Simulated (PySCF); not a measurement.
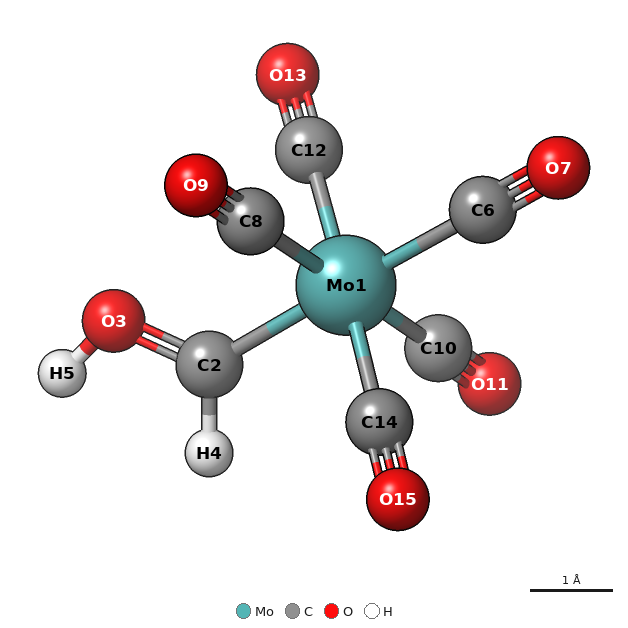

Orthographic view with a scale bar. The species is neutral and a spin singlet. The geometry was computed by an optimisation with PBE0-D3(BJ)/def2-SVP. No frequency run is at hand to confirm it as a minimum.

Reconstruct the coordinates (Å) as seen: x to the right, y up, z towards the viewer, origin at the mean of the atomic positions.

```xyz
15
C6H2MoO6
Mo   0.38   0.15   0.16
C   -1.30  -0.82  -0.62
O   -2.47  -0.29  -0.88
H   -1.30  -1.91  -0.88
H   -3.10  -0.93  -1.24
C    2.05   1.07   0.94
O    2.98   1.59   1.37
C   -0.79   0.93   1.65
O   -1.46   1.37   2.47
C    1.51  -0.62  -1.36
O    2.13  -1.06  -2.21
C   -0.08   1.80  -0.96
O   -0.34   2.73  -1.58
C    0.78  -1.53   1.26
O    1.01  -2.47   1.86
```

The PBE0-D3(BJ)/def2-SVP geometry optimisation behind this (15 atoms in its input) took 3.1 min of wall time on one thread of Intel Xeon 6975P-C, with a peak memory of 1.1 GiB. The host was shared with other jobs, which can slow a run.
